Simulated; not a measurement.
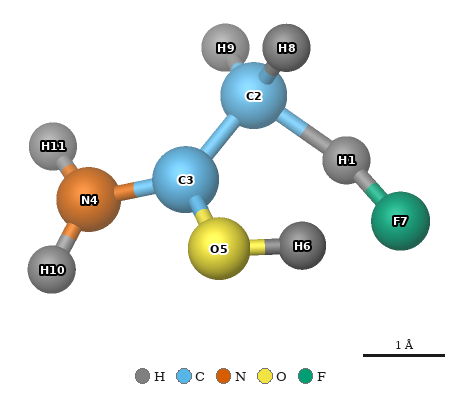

C₂H₆FNO, before the saddle-point search. Style: ball-and-stick. Shown at a tilt.

The reaction that was planned forms O5–H6, H1–F7 and breaks H1–C2, H6–F7 (atoms numbered from 1 in input order).

These are results of RKS PBE0-D4/def2-TZVP, not measurements.

Input
```yaml
crystal:
  periodic: [false, false, false]
  atoms:
    - {symbol: H, position_ang: [0.271283, 0.172994, 1.575376]}
    - {symbol: C, position_ang: [0.569932, -0.711704, 0.518635]}
    - {symbol: C, position_ang: [-0.074457, 0.091609, -0.455736]}
    - {symbol: N, position_ang: [-0.861514, -0.384001, -1.422911]}
    - {symbol: O, position_ang: [-0.001390, 1.388715, -0.387608]}
    - {symbol: H, position_ang: [0.206303, 1.582295, 0.609489]}
    - {symbol: F, position_ang: [0.249568, 1.243241, 2.002833]}
    - {symbol: H, position_ang: [1.636022, -0.480448, 0.632956]}
    - {symbol: H, position_ang: [0.349979, -1.783163, 0.492667]}
    - {symbol: H, position_ang: [-1.440380, 0.254285, -1.953535]}
    - {symbol: H, position_ang: [-0.905346, -1.373824, -1.612165]}
basis:
  gaussian: {orbitals: def2-TZVP}
hamiltonian: {xc: pbe0, dispersion: d4}
saddle:
  f_tol: 0.01
  max_steps: 50
  order_check: false
  mode_guess:
    - [-0.0247, 0.5586, 0.3923]
    - [0.0588, -0.1329, -0.2557]
    - [0.0327, -0.1145, 0.0165]
    - [-0.0660, -0.0026, -0.0021]
    - [0.0491, 0.0113, -0.0665]
    - [0.0095, 0.0930, -0.3727]
    - [0.0075, -0.3805, 0.2683]
    - [-0.0409, 0.0498, 0.1514]
    - [0.0278, -0.1029, -0.1102]
    - [-0.0538, 0.0117, 0.0268]
    - [-0.0001, 0.0091, -0.0481]
```

Predict the outcome.

Answer. The search converged after 7 steps with a largest force component of 0.0093 eV/Å and a curvature of −7.66 eV/Å² along the mode that it followed. F7 moves most after the best rigid fit: 0.040 Å. Largest moves by element: F 0.040 Å, H 0.032 Å, O 0.010 Å, N 0.007 Å, C 0.006 Å. Among the contacts that change: H1–C2 1.410 → 1.392 Å, H1–F7 1.153 → 1.170 Å, O5–H6 1.037 → 1.022 Å, C2–H9 1.094 → 1.085 Å. The run took of the order of 3 core-minutes on a shared host.

Final geometry:

```xyz
11

H     0.2842    0.1600    1.5698
C     0.5701   -0.7060    0.5183
C    -0.0718    0.0882   -0.4569
N    -0.8548   -0.3835   -1.4214
O    -0.0044    1.3897   -0.3967
H     0.2000    1.5983    0.5830
F     0.2388    1.2302    2.0393
H     1.6339   -0.4924    0.6114
H     0.3366   -1.7652    0.5057
H    -1.4342    0.2487   -1.9467
H    -0.8984   -1.3680   -1.6057
```
